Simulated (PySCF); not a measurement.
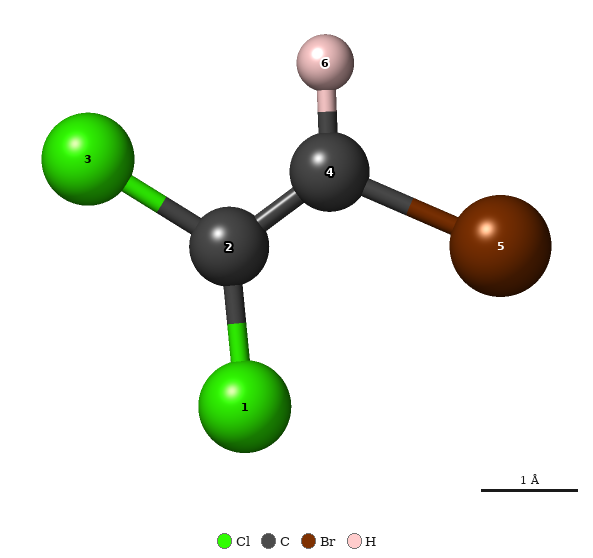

Figure 1. The structure (ball-and-stick view, seen on its broad side; atoms are numbered from 1 in the order of the input). Bond lengths as drawn: Br–C 1.95 Å, C–C 1.31 Å, C–Cl 1.68 to 1.73 Å and C–H 1.14 Å.

# Run report: C$_{2}$HBrCl$_{2}$, NMR shielding calculation

- system: C$_{2}$HBrCl$_{2}$, SMILES ClC(Cl)=CBr
- method: GIAO KT2/pcSseg-1 NMR shielding, non-relativistic, gas phase (PySCF 2.14.0)

The geometry comes from this level: GFN2-xTB, MD frame at 11475 fs, 700 K. Figures and captions count atoms from 1; the log counts them from 0 in places.

**Input**
```
{"job": {"kind": "nmr", "xc": "KT2", "basis": "pcSseg-1", "pop": false}, "charge": 0, "multiplicity": 1}
Cl     3.690251    -0.365309     6.680052
C      5.235640    -0.125718     6.077920
Cl     6.314131    -1.325136     5.440020
C      5.713826     1.084684     5.900334
Br     4.655992     2.632317     6.425608
H      6.761168     1.308897     5.522257
```

The first line tells a small driver script what to run in PySCF; the rest is the geometry in Å.

Launched with:
```bash
OMP_NUM_THREADS=1 python <driver script> task.json out
```

**The program's output**
```
coarse grid: 32800 points
cycle   1  E = -3588.9198364340  dE = -5.364e-01  |g| = 5.476e-01  |ddm| = 2.709e+00
cycle   2  E = -3588.8903379695  dE =  2.950e-02  |g| = 4.735e-01  |ddm| = 7.266e-01
cycle   3  E = -3588.9026361607  dE = -1.230e-02  |g| = 3.741e-01  |ddm| = 7.279e-01
cycle   4  E = -3588.9383047295  dE = -3.567e-02  |g| = 7.549e-02  |ddm| = 3.914e-01
cycle   5  E = -3588.9396671722  dE = -1.362e-03  |g| = 2.625e-02  |ddm| = 1.184e-01
cycle   6  E = -3588.9398516074  dE = -1.844e-04  |g| = 7.529e-03  |ddm| = 3.449e-02
cycle   7  E = -3588.9398660581  dE = -1.445e-05  |g| = 2.519e-03  |ddm| = 1.338e-02
cycle   8  E = -3588.9398678517  dE = -1.794e-06  |g| = 4.832e-04  |ddm| = 4.415e-03
final grid: 64360 points
cycle   9  E = -3588.9398655158  dE =  7.795e-08  |g| = 7.086e-04  |ddm| = 1.597e-03
cycle  10  E = -3588.9398650740  dE =  4.418e-07  |g| = 1.436e-03  |ddm| = 2.611e-03
cycle  11  E = -3588.9398656363  dE = -5.623e-07  |g| = 2.950e-04  |ddm| = 1.722e-03
cycle  12  E = -3588.9398656576  dE = -2.132e-08  |g| = 5.051e-05  |ddm| = 3.231e-04
cycle  13  E = -3588.9398656582  dE = -6.039e-10  |g| = 1.230e-05  |ddm| = 6.193e-05
```

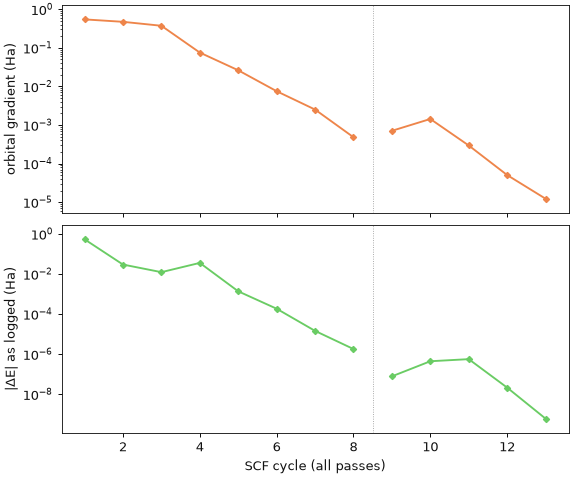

Figure 2. Convergence of the self-consistent field: orbital gradient and size of the energy change against the SCF cycle. The dotted line marks the change from a coarse to the final integration grid. The first 8 cycles use a coarse grid, the final grid takes over at cycle 9, and the field converges after 13 cycles in all.

```
converged SCF energy = -3588.9398656582

GIAO shielding tensors (ppm)
atom      isotropic    diamagn.    paramagn.     s11        s22        s33       span
  0 Cl     653.338    1149.607    -496.269    485.679    600.099    874.235    388.556
  1 C       52.670     254.330    -201.660    -30.964     64.905    124.068    155.032
  2 Cl     605.786    1147.134    -541.348    409.299    422.863    985.196    575.897
  3 C       59.809     248.871    -189.062     -9.118     92.626     95.919    105.038
  4 Br    1794.051    3127.018   -1332.967   1238.494   1452.716   2690.944   1452.450
  5 H       24.096      27.698      -3.602     17.951     26.094     28.242     10.291
```

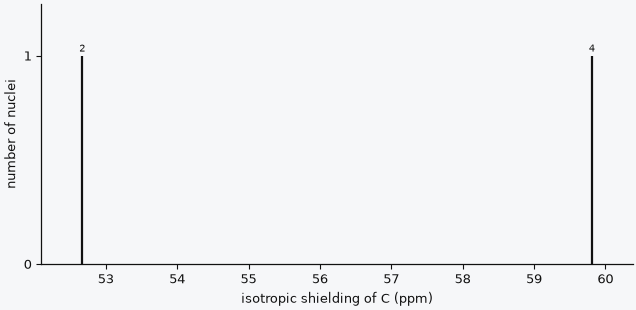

Figure 3. Isotropic shieldings of the carbon nuclei in this fixed geometry, labelled by atom number; shielding grows to the right, so chemical shift grows to the left. The least shielded is C2 (52.7 ppm), the most shielded C4 (59.8 ppm).

**Results in brief**

```tsv
quantity	value
outcome	converged
total energy	−3588.939866 hartree
HOMO	−6.27 eV
LUMO	−1.94 eV
dipole moment	0.56 D
isotropic shielding, Cl	605.8 to 653.3 ppm
isotropic shielding, C	52.7 to 59.8 ppm
isotropic shielding, Br	1794.1 ppm
isotropic shielding, H	24.1 ppm
hardware	1 CPU thread, shared host
wall time	14 s
peak memory	0.62 GiB
```

**Notes**

Spin–orbit coupling is left out, which matters for the heavy atoms.

Hardware used: one thread of AMD EPYC 7B13. The machine was shared with other jobs.
